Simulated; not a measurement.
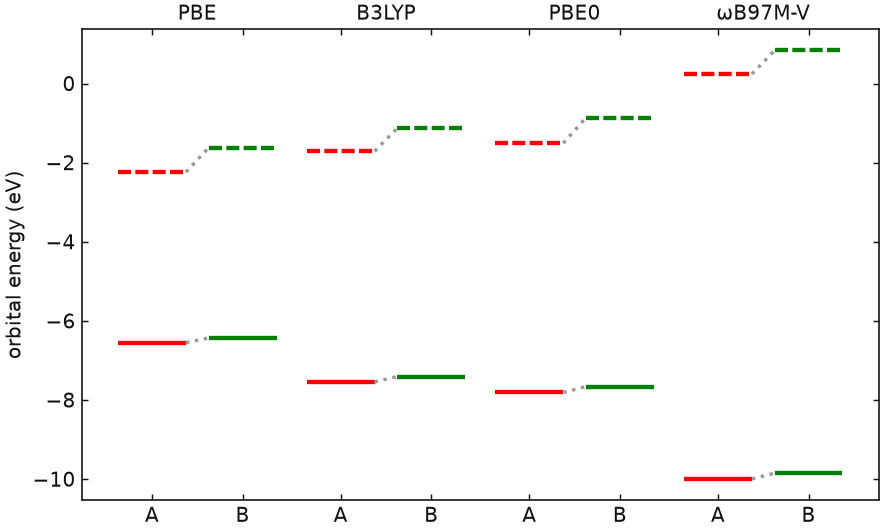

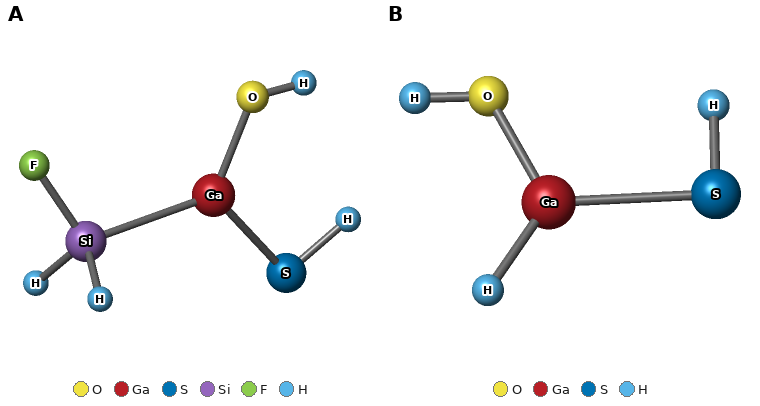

One change: A, GaSiH₄SOF (SMILES [OH][Ga]([SH])[SiH2]F), becomes B, GaH₃SO (SMILES [OH][GaH][SH]). SiH₂F (bound through Si) on Ga is replaced by H. HOMO (solid) and LUMO (dashed) computed in def2-TZVPP at PBE0-D4/def2-TZVP geometries, both minima by their frequencies, gas phase. Empty levels above zero depend strongly on the basis.

### What does the change do to HOMO and LUMO?

PBE: the HOMO rises by 0.12 eV, the LUMO rises by 0.61 eV, and the separation goes from 4.31 to 4.81 eV. B3LYP: the HOMO rises by 0.14 eV, the LUMO rises by 0.58 eV, and the separation goes from 5.83 to 6.28 eV. PBE0: the HOMO rises by 0.15 eV, the LUMO rises by 0.64 eV, and the separation goes from 6.30 to 6.80 eV. ωB97M-V: the HOMO rises by 0.15 eV, the LUMO rises by 0.60 eV, and the separation goes from 10.24 to 10.69 eV.

### Do the functionals agree on the effect?

They agree on the direction for both levels; the HOMO shift lies between 0.12 and 0.15 eV and the LUMO shift between 0.58 and 0.64 eV, while the separations themselves differ by up to 5.9 eV between functionals.

Known limits of this run: one conformer of each flexible molecule.
